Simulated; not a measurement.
# Calculations on CH5BCl

### Relaxation

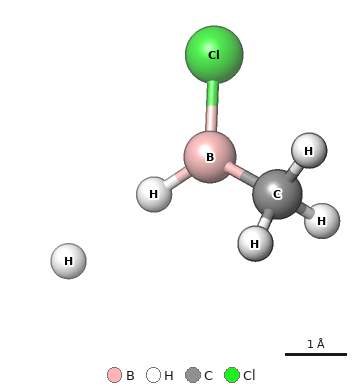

CH5BCl (multiplicity 2), before the relaxation. Style: ball-and-stick. Shown at a tilt.

The run was meant to prepare an end point of a later path (reaction) calculation, from a guessed geometry; whether the relaxed structure still is that end point isn't judged here.

These are results of UKS BHLYP-D4/6-31G* in the program, not measurements.

The input:
```yaml
crystal:
  periodic: [false, false, false]
  atoms:
    - { symbol: B, position_ang: [0.010464, 0.018596, -0.075408] }
    - { symbol: H, position_ang: [-0.070959, -0.024763, 1.111314] }
    - { symbol: C, position_ang: [1.362986, 0.036982, -0.839886] }
    - { symbol: H, position_ang: [1.676371, -1.004952, -0.960162] }
    - { symbol: H, position_ang: [1.299282, 0.468537, -1.83546] }
    - { symbol: H, position_ang: [2.153742, 0.530112, -0.278739] }
    - { symbol: Cl, position_ang: [-1.523419, -0.005902, -0.942914] }
    - { symbol: H, position_ang: [-0.014166, -0.018709, 2.975455] }
magnetization:
  spin_polarized: true
  initial_magnetization: 1
basis:
  gaussian: { orbitals: "6-31G*" }
hamiltonian:
  xc: { name: BHLYP }
  dispersion: d4
relax:
  f_tol: 0.03
  max_steps: 50
output:
  orbitals: {}
```

Run as
```bash
dft run input.yaml --threads 1 --pin off --max-ram 2048MiB --backend cpu --events-out ev --progress --plain --runs-dir out
```

Question: Predict the outcome.

Answer: After 6 geometry steps the energy has fallen by 0.96 kcal/mol. Largest force component: 0.16 eV/Å at the start, 0.018 eV/Å at the end. The largest move after the best rigid fit is that of H8, 0.60 Å. By element the largest moves are H 0.60 Å, Cl 0.20 Å, B 0.10 Å, C 0.09 Å. Some distances before and after: B1–H2 1.190 → 1.185 Å. Among the angles between lasting bonds that change: B1–C3–H6 112.6° → 110.6°.

History of the run:

```csv
step,"E − E(0), kcal/mol","largest force component, eV/Å"
0,0.00,0.1574
1,-0.21,0.1523
2,-0.59,0.3147
3,-0.82,0.2461
4,-0.92,0.1529
5,-0.93,0.0776
6,-0.96,0.0181
```

Final geometry:

```xyz
8

B     0.0182    0.0015   -0.1726
H    -0.0558   -0.1603    0.9987
C     1.3717    0.0241   -0.9330
H     1.7989   -0.9813   -0.8955
H     1.3016    0.3240   -1.9734
H     2.0888    0.6639   -0.4197
Cl   -1.5164    0.1825   -1.0136
H    -0.1128   -0.0545    3.5634
```

The end point in the same view:

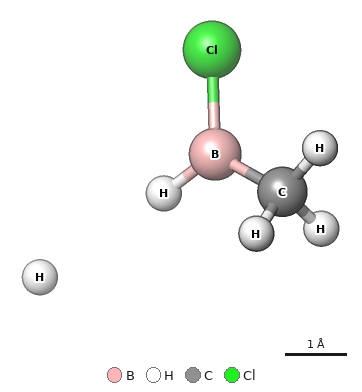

### Relaxation

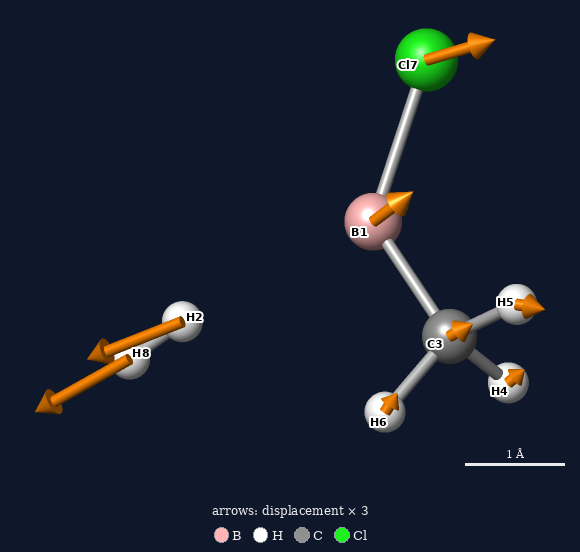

This is a relaxation of CH5BCl (multiplicity 2). The starting structure is drawn; orange arrows show the displacements, magnified 3 times. The two geometries are superimposed by the best rigid fit.

A ball-and-stick model, seen at a tilt.

The run was meant to prepare an end point of a later path (reaction) calculation, from a guessed geometry; whether the relaxed structure still is that end point isn't judged here.

Theory: UKS BHLYP-D4/6-31G*.

Input file:
```yaml
crystal:
  periodic: [false, false, false]
  atoms:
    - { symbol: B, position_ang: [-0.146326, 0.052052, -0.359778] }
    - { symbol: H, position_ang: [0.049032, -0.018027, 2.028216] }
    - { symbol: C, position_ang: [1.315018, 0.03842, -0.879577] }
    - { symbol: H, position_ang: [1.640239, -1.005179, -0.906753] }
    - { symbol: H, position_ang: [1.414907, 0.437036, -1.887844] }
    - { symbol: H, position_ang: [1.999845, 0.557088, -0.213779] }
    - { symbol: Cl, position_ang: [-1.575128, -0.014521, -1.346306] }
    - { symbol: H, position_ang: [0.196713, -0.04697, 2.720022] }
magnetization:
  spin_polarized: true
  initial_magnetization: 1
basis:
  gaussian: { orbitals: "6-31G*" }
hamiltonian:
  xc: { name: BHLYP }
  dispersion: d4
relax:
  f_tol: 0.03
  max_steps: 50
```

Launched with:
```bash
dft run input.yaml --threads 1 --pin off --max-ram 2048MiB --backend cpu --events-out ev --progress --plain --runs-dir out
```

> Atoms of which element are displaced furthest, and by how much?

Hydrogen: up to 0.40 Å, against 0.27 Å for chlorine.

> What happened in the run?

After 4 geometry steps the energy has fallen by 6.27 kJ/mol. The largest force component goes from 1.4 to 0.011 eV/Å. H8 moves most after the best rigid fit: 0.40 Å. By element the largest moves are H 0.40 Å, Cl 0.27 Å, B 0.19 Å, C 0.10 Å. Among the contacts that change: H2–H8 0.708 → 0.737 Å.

Limits of the set-up: the start holds two separate molecules, 2.4 Å apart at their closest, whose relative position is a soft coordinate.

### Path

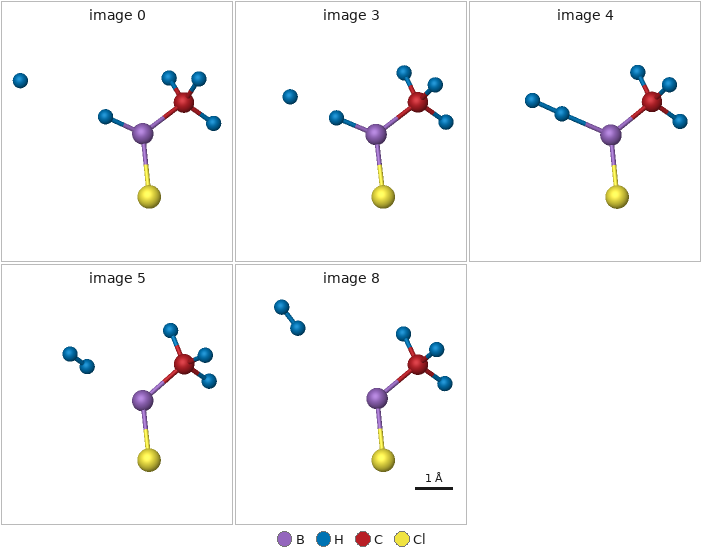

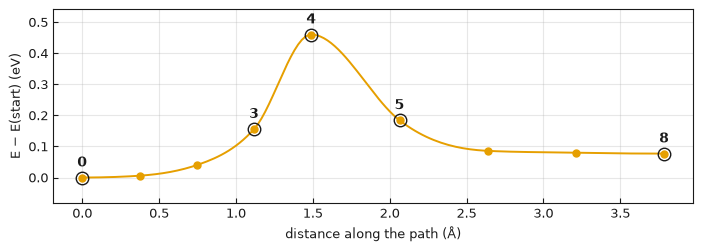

NEB run on CH5BCl (multiplicity 2), made up at the start of CH4BCl and H. Images are numbered from 0 (start) to 8 (end). Style: ball-and-stick. Shown at a tilt.

All numbers below come from an electronic-structure code, UKS BHLYP-D4/6-31G*. Settings: 7 movable images; climbing image; force threshold 0.05 eV/Å; iteration limit 60; starting path through a guess of the saddle point.

What happens along the path, and what is the barrier?

The highest point, image 4, lies 0.46 eV above the start and 0.38 eV above the end; the end is at +0.08 eV relative to the start. A hydrogen atom shifts from one atom to another. Breaking: B–H (1.18 → 2.97 Å). Forming: H–H (2.57 → 0.74 Å). The band converged in 14 iterations, with a climbing image at the top.

Limits of the set-up: the start holds two separate molecules, 2.6 Å apart at their closest, whose relative position is a soft coordinate.

Cost: 5.6 min on 1 thread of Arm Neoverse V1 (shared host), peak memory 0.14 GiB.
